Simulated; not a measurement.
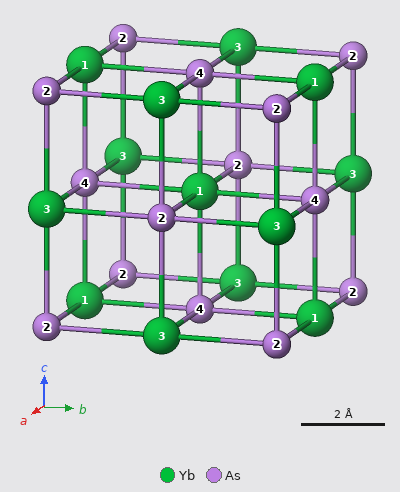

The structure (ball-and-stick view of the cell 2 times as large as that of the calculation, set on its symmetry axes, seen slightly off an axis; atoms are numbered from 1 in the order of the input). An atom can appear more than once, as a periodic image. Near neighbours in the periodic cell (some may lie outside the picture): Yb has 6 As at 2.95 Å; As has 6 Yb at 2.95 Å.

**YbAs: single-point calculation (part 1 of 2)**

YbAs (Fm-3m, 4 atoms in the cell), computed with DFT PBE+U, scalar-relativistic, plane waves, PAW, Ueff = 6 eV on Yb f, spin-polarised.

It belongs to a series of runs on one base structure; here: coarse mesh, to find the state of the open shells. Figures and captions count atoms from 1; the log counts them from 0 in places.

### Input
```yaml
crystal:
  lattice:
    - [0.0, 2.9546105067, 2.9546105067]
    - [5.9092210134, 2.9546105067, 2.9546105067]
    - [5.9092210134, 5.9092210134, 0.0]
  atoms:
    - { symbol: Yb, position: [0.5, 0.5, 0.0], spin: 1.0 }
    - { symbol: As, position: [0.0, 0.0, 0.0] }
    - { symbol: Yb, position: [0.5, 0.5, 0.5], spin: -1.0 }
    - { symbol: As, position: [0.0, 0.0, 0.5] }
basis:
  ecutwfc: 420
  ecutrho_ratio: 4
kpoints:
  mp_grid: { grid: [4, 4, 4] }
hamiltonian:
  xc: pbe
  hubbard: { sites: [{ species: Yb, l: f, u_eff: 6.0 }] }
scf:
  occupations: { method: gaussian, width: 0.05 }
output:
  forces: true
  stress: true
  eigenvalues: true
  populations: true
  hubbard: { sites: [{ species: Yb, l: f }] }
magnetization:
  spin_polarized: true
```

Machine: 4 threads of Arm Neoverse V2, 24 GiB of memory available, shared host.

Launch command:
```bash
dft run input.yaml --threads 4 --pin off --max-ram 7168MiB --backend cpu --events-out ev --progress --plain --runs-dir out
```

### Output
```
basis.fft_grid_basis auto: the FFT boxes are laid along the combinations [[1, 0, 0], [0, 1, -1], [-1, 1, 0]] of the cell's own vectors, 4.178, 4.178 and 5.909 Å long. The dense box has 30×30×40 points. Along the cell's own vectors, as sized, it would have 30×50×60, 2.50 times as many. basis.fft_grid_basis: typed keeps the cell's own vectors: state it where this run's energies or levels are differenced outside the engine with another run's, or held beside a run that keeps those vectors.
Yb: projections on atomic orbitals take those of the free atom [Kr 4d10] 4f14 5s2 5p6 5d0 6s2, of charge +0.00 (hamiltonian.pseudopotentials.projection_atoms); the dataset's partial waves leave at most 1.5e-4 of an orbital's norm unspanned inside its sphere
As: projections on atomic orbitals take those of the free atom [Ar] 3d10 4s2 4p3, of charge +0.00 (hamiltonian.pseudopotentials.projection_atoms); the dataset's partial waves leave at most 1.7e-6 of an orbital's norm unspanned inside its sphere
Engine: dft, aarch64-unknown-linux-gnu
Pseudopotentials: kind: paw
Pseudopotential: Yb, paw, valence charge 24, recommended cutoff 420 eV (normal), Yb.paw
Pseudopotential: As, paw, valence charge 15, recommended cutoff 420 eV (normal), As.paw
Functional definition: PBE
  parameter kappa = 0.804
  parameter beta = 0.06672455060314922
  exchange = pbe_x(kappa = kappa, mu = beta*pi^2/3)
  correlation = pbe_c(beta = beta)
Crystal: 4 atoms, lattice volume = 103.172 Å³
Basis set: ecut = 420 eV, 1963 PW (Γ), FFT grids on a1, a2−a3, −a1+a2, exchange–correlation on 60×60×80 points (8 copies of the dense FFT grid, shifted against one another)
Bands: 48, of which v1, the nominal top of the filled ones, is band 39 counted from 1 (38 counted from 0)
Symmetry: 16 space group operations
Space group: P4/mmm (ITA 123), of the structure as read, at distance tolerance 4.7e-5 Å
Magnetic group: BNS 123.350 (UNI 1010), of the structure as read, at distance tolerance 4.7e-5 Å
k-points: 18 of 64
Non-local potential: Yb, projectors of the file, l = 0: 3, l = 1: 2, l = 2: 2, l = 3: 3
Non-local potential: As, projectors of the file, l = 0: 2, l = 1: 2, l = 2: 3, l = 3: 1
PAW form: soft (Blöchl's): semilocal exchange-correlation on the pseudo side does not see the compensation charge
PAW one-centre angular grid: Yb, 590 points (default); XC on 64 Gauss nodes
PAW one-centre angular grid: As, 590 points (default); XC on 64 Gauss nodes
Initial density: superposition of atomic densities (chi_scale 0.1, normalization cell)
Starting magnetic order: antiferromagnet; a translation exchanges its spin sublattices: spin-degenerate at every k-point
Initial wavefunctions: pseudopotential atomic-orbital guess
Functional: x = pbe(κ = 0.804, μ = 0.2195149727645171), c = pbe(β = 0.06672455060314922)
iter 1 solved again at ethr=1.14e-3 eV; its pass at ethr=3.10e-3 eV (dr2=8.90e-1 eV) is discarded
SCF iter   1: F=—  HF=-37304.430813 eV  |F-HF|=—  |Δ(HF+E_count)|=         —  Δρ=4.22e-2 (↑4.22e-2 ↓4.11e-2)  dr2=8.58e0  dr2_m=3.97e-2  M=-0.022 μB ∫|m|=1.783 μB  β_m=0.30  ethr=1.14e-3  ⟨swp⟩=1.5  Hψ=8417  notcnv=0
preconditioner: auto → Resta (q_TF=auto, 2.604 Å⁻¹)  ε∞=6.2  [insulator: Δε(μ)=0.434 eV  Ē_g=11.808 eV  σ=0.050 eV  W_gap=1.00  n_scr=28 (ndim 8)  ℏωp=26.9 eV  f_vac=0.000  D(μ)=0.01/eV (n_scr^D=0)  ε∞_Penn≈6.2]
spin=Collinear: Resta preconditioning applied to the charge; magnetization (m = ρ↑ − ρ↓) channel mixes plain (no charge-response kernel on spin).
SCF iter   2: F=—  HF=-37304.174105 eV  |F-HF|=—  |Δ(HF+E_count)|=   2.57e-1  Δρ=2.11e-2 (↑2.11e-2 ↓2.11e-2)  dr2=2.76e0  dr2_m=2.45e-2  M=-0.003 μB ∫|m|=1.760 μB  β_m=0.37  ethr=1.14e-3  ⟨swp⟩=3.3  Hψ=4247  notcnv=0
SCF iter   3: F=—  HF=-37304.071980 eV  |F-HF|=—  |Δ(HF+E_count)|=   1.02e-1  Δρ=1.80e-2 (↑1.80e-2 ↓1.60e-2)  dr2=1.66e0  dr2_m=4.80e-3  M=-0.032 μB ∫|m|=1.897 μB  β_m=0.46  ethr=1.14e-3  ⟨swp⟩=2.8  Hψ=2688  notcnv=0
SCF iter   4: F=—  HF=-37304.010646 eV  |F-HF|=—  |Δ(HF+E_count)|=   6.13e-2  Δρ=8.28e-3 (↑5.20e-3 ↓8.28e-3)  dr2=8.11e-2  dr2_m=2.66e-2  M=-0.001 μB ∫|m|=2.026 μB  β_m=0.60  ethr=1.14e-3  ⟨swp⟩=2.9  Hψ=3905  notcnv=0
SCF iter   5: F=—  HF=-37304.183503 eV  |F-HF|=—  |Δ(HF+E_count)|=   1.73e-1  Δρ=6.69e-3 (↑2.74e-3 ↓6.69e-3)  dr2=6.20e-2  dr2_m=4.91e-3  M=-0.046 μB ∫|m|=1.912 μB  β_m=0.60  ethr=1.04e-4  ⟨swp⟩=3.5  Hψ=4866  notcnv=0  defer=1
SCF iter   6: F=—  HF=-37304.181082 eV  |F-HF|=—  |Δ(HF+E_count)|=   2.42e-3  Δρ=4.00e-3 (↑4.00e-3 ↓2.33e-3)  dr2=1.31e-2  dr2_m=4.84e-3  M=0.007 μB ∫|m|=1.890 μB  β_m=0.80  ethr=7.95e-5  ⟨swp⟩=3.1  Hψ=3859  notcnv=0
SCF iter   7: F=—  HF=-37304.280126 eV  |F-HF|=—  |Δ(HF+E_count)|=   9.90e-2  Δρ=4.23e-3 (↑3.89e-3 ↓4.23e-3)  dr2=3.37e-2  dr2_m=6.84e-3  M=-0.002 μB ∫|m|=1.810 μB  β_m=0.90  ethr=1.68e-5  ⟨swp⟩=2.9  Hψ=3556  notcnv=0
SCF iter   8: F=—  HF=-37304.350655 eV  |F-HF|=—  |Δ(HF+E_count)|=   7.05e-2  Δρ=1.05e-3 (↑1.05e-3 ↓8.04e-4)  dr2=3.12e-3  dr2_m=1.77e-4  M=-0.005 μB ∫|m|=1.759 μB  β_m=0.85  ethr=1.68e-5  ⟨swp⟩=3.3  Hψ=4385  notcnv=0
SCF iter   9: F=—  HF=-37304.371816 eV  |F-HF|=—  |Δ(HF+E_count)|=   2.12e-2  Δρ=8.23e-4 (↑8.23e-4 ↓8.22e-4)  dr2=1.96e-3  dr2_m=3.13e-4  M=-0.001 μB ∫|m|=1.736 μB  β_m=0.91  ethr=4.00e-6  ⟨swp⟩=2.4  Hψ=3326  notcnv=0
SCF iter  10: F=—  HF=-37304.375734 eV  |F-HF|=—  |Δ(HF+E_count)|=   3.92e-3  Δρ=1.32e-4 (↑1.32e-4 ↓4.94e-5)  dr2=4.27e-5  dr2_m=2.38e-6  M=-0.001 μB ∫|m|=1.732 μB  β_m=0.86  ethr=2.51e-6  ⟨swp⟩=2.1  Hψ=3210  notcnv=0
SCF iter  11: F=—  HF=-37304.374400 eV  |F-HF|=—  |Δ(HF+E_count)|=   1.33e-3  Δρ=2.59e-4 (↑8.29e-5 ↓2.59e-4)  dr2=7.64e-5  dr2_m=1.69e-5  M=0.001 μB ∫|m|=1.733 μB  β_m=0.86  ethr=5.48e-8  ⟨swp⟩=3.2  Hψ=4205  notcnv=0
SCF iter  12: F=—  HF=-37303.237457 eV  |F-HF|=—  |Δ(HF+E_count)|=         —  Δρ=9.13e-2 (↑9.13e-2 ↓8.68e-2)  dr2=3.75e0  dr2_m=6.66e0  M=-0.112 μB ∫|m|=0.779 μB  β_m=0.86  ethr=5.48e-8  ⟨swp⟩=2.0  Hψ=3013  notcnv=0
Mixer restart at iter 12: flushing history
SCF iter  13: F=—  HF=-37307.997651 eV  |F-HF|=—  |Δ(HF+E_count)|=    4.76e0  Δρ=2.00e-2 (↑1.65e-2 ↓2.00e-2)  dr2=6.69e-1  dr2_m=2.68e-2  M=-0.089 μB ∫|m|=0.618 μB  β_m=0.82  ethr=5.48e-8  ⟨swp⟩=11.4  Hψ=11422  notcnv=1
SCF iter  14: F=—  HF=-37310.718570 eV  |F-HF|=—  |Δ(HF+E_count)|=    2.72e0  Δρ=4.95e-2 (↑4.92e-2 ↓4.95e-2)  dr2=7.86e0  dr2_m=1.78e-1  M=-0.110 μB ∫|m|=0.172 μB  β_m=0.57  ethr=5.48e-8  ⟨swp⟩=7.3  Hψ=10082  notcnv=0  recentre
SCF iter  15: F=—  HF=-37305.096896 eV  |F-HF|=—  |Δ(HF+E_count)|=    5.62e0  Δρ=7.07e-3 (↑7.07e-3 ↓5.61e-3)  dr2=2.33e-1  dr2_m=4.58e-3  M=-0.078 μB ∫|m|=0.430 μB  β_m=0.79  ethr=5.48e-8  ⟨swp⟩=9.1  Hψ=11156  notcnv=0
SCF iter  16: F=—  HF=-37305.222930 eV  |F-HF|=—  |Δ(HF+E_count)|=   1.26e-1  Δρ=1.09e-2 (↑1.09e-2 ↓2.68e-3)  dr2=1.40e-1  dr2_m=2.37e-2  M=0.031 μB ∫|m|=0.292 μB  β_m=0.57  ethr=5.48e-8  ⟨swp⟩=6.5  Hψ=8756  notcnv=0
SCF iter  17: F=—  HF=-37305.156214 eV  |F-HF|=—  |Δ(HF+E_count)|=   6.67e-2  Δρ=4.58e-3 (↑4.58e-3 ↓4.13e-3)  dr2=1.11e-2  dr2_m=1.57e-2  M=-0.033 μB ∫|m|=0.255 μB  β_m=0.72  ethr=5.48e-8  ⟨swp⟩=6.4  Hψ=7724  notcnv=0
SCF iter  18: F=—  HF=-37305.177119 eV  |F-HF|=—  |Δ(HF+E_count)|=   2.09e-2  Δρ=1.60e-3 (↑1.60e-3 ↓1.43e-3)  dr2=3.70e-3  dr2_m=1.84e-3  M=-0.009 μB ∫|m|=0.129 μB  β_m=0.73  ethr=5.48e-8  ⟨swp⟩=4.3  Hψ=5765  notcnv=0
SCF iter  19: F=—  HF=-37305.180261 eV  |F-HF|=—  |Δ(HF+E_count)|=   3.14e-3  Δρ=1.79e-3 (↑1.60e-3 ↓1.79e-3)  dr2=1.19e-3  dr2_m=2.61e-3  M=-0.014 μB ∫|m|=0.050 μB  β_m=0.74  ethr=5.48e-8  ⟨swp⟩=3.5  Hψ=4385  notcnv=0
SCF iter  20: F=—  HF=-37305.180456 eV  |F-HF|=—  |Δ(HF+E_count)|=   1.94e-4  Δρ=7.89e-4 (↑7.89e-4 ↓7.36e-4)  dr2=9.24e-5  dr2_m=5.38e-4  M=-0.008 μB ∫|m|=0.036 μB  β_m=0.87  ethr=5.48e-8  ⟨swp⟩=3.0  Hψ=4023  notcnv=0
SCF iter  21: F=—  HF=-37305.180289 eV  |F-HF|=—  |Δ(HF+E_count)|=   1.67e-4  Δρ=8.26e-4 (↑8.26e-4 ↓7.72e-4)  dr2=5.18e-4  dr2_m=4.97e-4  M=-0.004 μB ∫|m|=0.008 μB  β_m=0.70  ethr=5.48e-8  ⟨swp⟩=3.0  Hψ=4178  notcnv=0
Initial density: handed on by an earlier stage of this run
```

Run time: the PBE+U single point behind this (4 atoms in its input) took 66 s of wall time on 4 threads of Arm Neoverse V2. The machine was shared, so the time is rough. The program was a development build.
